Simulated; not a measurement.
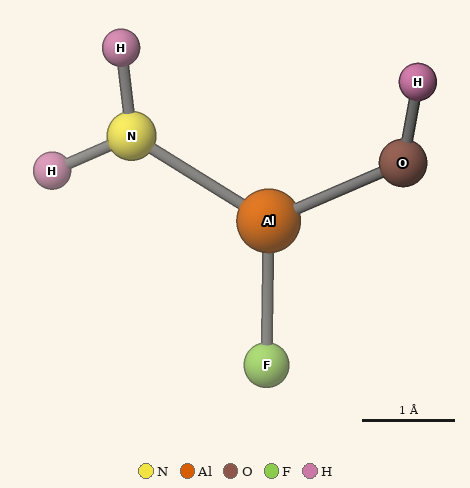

**Figure 1.** The structure as given in the input (ball-and-stick view, seen at a tilt). Sticks mark near contacts.

# AlNH₃OF: frequency calculation

AlNH₃OF, computed with HF/6-31G*, RHF.

The geometry was optimised with HF/6-31G*. Figures and captions count atoms from 1; the log counts them from 0 in places.

### The input
```yaml
crystal:
  periodic: [false, false, false]
  atoms:
    - {symbol: "N", position_ang: [-0.571330, 0.928979, -0.532151]}
    - {symbol: Al, position_ang: [-0.138743, -0.635323, 0.151582]}
    - {symbol: O, position_ang: [1.368915, -0.992394, 0.814737]}
    - {symbol: F, position_ang: [-1.261563, -1.823063, 0.148316]}
    - {symbol: H, position_ang: [-1.465970, 1.135588, -0.924003]}
    - {symbol: H, position_ang: [0.022557, 1.728554, -0.588262]}
    - {symbol: H, position_ang: [2.107434, -0.410341, 0.883981]}
basis:
  gaussian: {orbitals: "6-31G*"}
hamiltonian: {xc: hf}
phonons: {temperatures: {t_min: 298.15, t_max: 298.15, t_step: 1}}
```

Machine: 1 thread of Arm Neoverse V2, 24 GiB of memory available, shared host.

Command:
```bash
dft run job.yaml --threads 1 --pin off --max-ram 3480MiB --events-out events.jsonl --progress --plain --runs-dir runs
```

### The program's output
```
Functional definition: HF
  name "HF"
  exchange = exact_x
  correlation = 0
699 factors; integrals over basis functions are off by at most 3.8e-4 eV
mean field evaluation 1: about -12854.6426 eV, gradient 5.0e1 eV
mean field evaluation 2: about -12854.6750 eV, gradient 5.0e1 eV
mean field evaluation 4: about -12859.1168 eV, gradient 2.3e0 eV
mean field evaluation 8: about -12859.1424 eV, gradient 2.4e-1 eV
mean field -12859.14265744 eV, -472.5647764210 hartree, gradient 2.6e-5 eV, S^2 0.000000; 0 other end points of the search recorded, 0 dependent functions left out
the calculation of the forces begins
reference -12859.14265744 eV, -472.5647764210 hartree; 20, 20 occupied and 50, 50 virtual orbitals, 699 factors
these checks for a lower state are left out or cut short: stability, starts, cluster_reference, orbital_swaps, neighbouring_geometries, increment
699 factors; integrals over basis functions are off by at most 3.8e-4 eV
mean field evaluation 16: about -12859.1425 eV, gradient 1.8e-4 eV
mean field -12859.14245496 eV, -472.5647689800 hartree, gradient 1.5e-6 eV, S^2 0.000000; 0 other end points of the search recorded, 0 dependent functions left out
[... from here on the field's lines of each further geometry are left out, up to the last ...]
the calculation of the forces begins
reference -12859.14265527 eV, -472.5647763413 hartree; 20, 20 occupied and 50, 50 virtual orbitals, 699 factors
these checks for a lower state are left out or cut short: stability, starts, cluster_reference, orbital_swaps, neighbouring_geometries, increment
699 factors; integrals over basis functions are off by at most 3.8e-4 eV
mean field -12859.14265413 eV, -472.5647762992 hartree, gradient 2.4e-6 eV, S^2 0.000000; 0 other end points of the search recorded, 0 dependent functions left out
the calculation of the forces begins
reference -12859.14265413 eV, -472.5647762992 hartree; 20, 20 occupied and 50, 50 virtual orbitals, 699 factors
Total energy: -12859.14265744 eV, -472.5647764210 hartree
Atom 0 at    -0.571330     0.928979    -0.532151 Å, force     0.000467     0.000980    -0.000191 eV/Å
Atom 1 at    -0.138743    -0.635323     0.151582 Å, force    -0.000219    -0.000218    -0.000169 eV/Å
Atom 2 at     1.368915    -0.992394     0.814737 Å, force     0.000553     0.000073     0.000217 eV/Å
Atom 3 at    -1.261563    -1.823063     0.148316 Å, force    -0.000042    -0.000048     0.000060 eV/Å
Atom 4 at    -1.465970     1.135588    -0.924003 Å, force    -0.000560    -0.000281    -0.000055 eV/Å
Atom 5 at     0.022557     1.728554    -0.588262 Å, force    -0.000301     0.000034    -0.000106 eV/Å
Atom 6 at     2.107434    -0.410341     0.883981 Å, force     0.000102    -0.000540     0.000244 eV/Å
Dipole moment:     0.239284     0.691836    -0.147422 e Å
Vibrations: 221.17 248.38 268.22 313.82 365.57 449.93 604.95 723.28 744.15 953.99 1007.54 1747.84 3803.66 3891.55 4197.20 cm⁻¹, zero-point energy 1.211404 eV
```

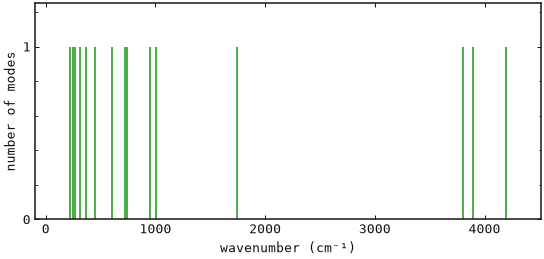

**Figure 2.** Harmonic vibrational wavenumbers from the force constants; neighbouring modes closer than 18 cm⁻¹ are counted in one stick. 15 modes from 221 to 4197 cm⁻¹, none imaginary.

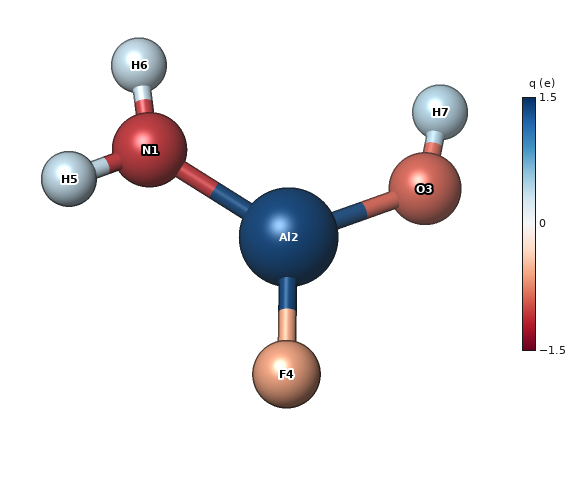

**Figure 3.** Mulliken charges, as the colour of each atom (ball-and-stick view, seen at a tilt; atoms are numbered from 1 in the order of the input; Mulliken charges depend strongly on the basis). By element: N −1.09, Al +1.40, O −0.92, F −0.58 and H +0.36 to +0.46 e.

### Results in brief

```json
{"quantity": "outcome", "value": "converged"}
{"quantity": "total energy", "value": "−472.564776 hartree"}
{"quantity": "basis functions", "value": "70"}
{"quantity": "largest force", "value": "0.001 eV/Å"}
{"quantity": "zero-point energy", "value": "0.044518 hartree"}
{"quantity": "dipole moment", "value": "3.59 D"}
{"quantity": "wavenumbers, lowest and highest", "value": "221 and 4197 cm⁻¹"}
{"quantity": "wall time", "value": "26 s"}
{"quantity": "peak memory", "value": "0.11 GiB"}
```
